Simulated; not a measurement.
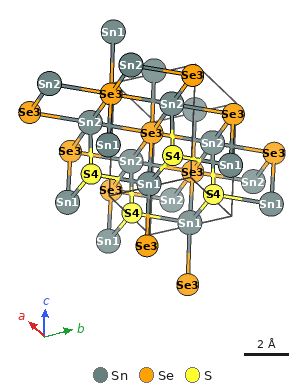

This is the input geometry for a relaxation of solid Sn$_{2}$SeS (a generated structure, set up in Pm) (coarse preliminary run). Style: ball-and-stick. Shown: the cell of the calculation, repeated 2 × 1 × 1 with one cell outlined, from a free direction.

These are results of DFT PBE, scalar-relativistic, plane waves, PAW, not measurements.

Input
```yaml
crystal:
  lattice:
    - [4.3073131745, 0.0, 0.0]
    - [0.0, 4.2019744086, 0.0]
    - [-0.5276957015, 0.0, 6.1637590378]
  atoms:
    - { symbol: Sn, position: [0.0240706447, 0.5, 0.0167172842] }
    - { symbol: Sn, position: [0.5219379592, 0.0, 0.4704316284] }
    - { symbol: Se, position: [0.0086633799, 0.5, 0.4730257796] }
    - { symbol: S, position: [0.4453280163, 0.0, 0.0398253078] }
basis:
  ecutwfc: 420
kpoints:
  mp_grid: { grid: [4, 4, 4] }
hamiltonian:
  xc: pbe
scf:
  occupations: { method: gaussian, width: 0.1 }
  lower_state_search: "off"
output:
  forces: true
  stress: true
  eigenvalues: true
relax:
  adjacent_minimum: "off"
  f_tol: 0.04
  max_steps: 70
  cell: { stress_tol: 0.4 }
```

Command:
```bash
dft run input.yaml --threads 1 --pin off --max-ram 3072MiB --backend cpu --events-out ev --progress --plain --runs-dir out
```

Question: Where does the relaxation end?

Answer: The energy falls by 0.4 meV per atom in 1 accepted move (2 points after the start). Largest force component: 0.053 eV/Å at the start, 0.034 eV/Å at the end. The pressure goes from −0.19 to 0.08 GPa. At 1 point the geometry stayed and the basis and grid were re-selected for the new cell (energy shift of less than 0.05 meV per atom at most each time). Se3 moves most relative to the cell: 0.019 Å along [−1 0 −3]. Largest moves by element: Se 0.019 Å, S 0.017 Å, Sn 0.010 Å. The drawn cell changes as follows: a 4.307 → 4.293 Å (−0.3 %), b unchanged at 4.202 Å, c 6.186 → 6.188 Å (0.0 %), β 94.9° → 95.1°; the volume changes by −0.3 %. Some distances before and after: Sn1–Se3 3.358 → 3.375 Å, Sn1–Se3 (another image) 2.829 → 2.814 Å, Sn2–Se3 2.967 → 2.953 Å, Sn2–S4 2.656 → 2.644 Å. The space group stays Pm (No. 6).

History of the run:

```csv
step,"E − E(0), meV/atom","largest force component, eV/Å","pressure, GPa","volume, Å³/atom",note
0,0.00,0.0529,-0.19,27.890,
1,-0.46,0.0345,0.08,27.795,
2,-0.44,0.0345,0.08,27.795,"same geometry, new basis"
```

Final geometry:

```
CELL_PARAMETERS angstrom
4.29319 0.00000 -0.00846
0.00000 4.20183 0.00000
-0.53807 0.00000 6.16421
ATOMIC_POSITIONS crystal
Sn 0.02328 0.50000 0.01631
Sn 0.52419 0.00000 0.47123
Se 0.00752 0.50000 0.46997
S 0.44500 0.00000 0.04249
```

Limits of the set-up: layers or molecules are held without a dispersion correction, so their spacing is unreliable.

Run time: the PBE cell relaxation behind this (4 atoms in its input) took 25 s on one thread of AMD EPYC 7R43 (Zen 3), with a peak memory of 0.46 GiB. The host was shared, and the program was a development build.
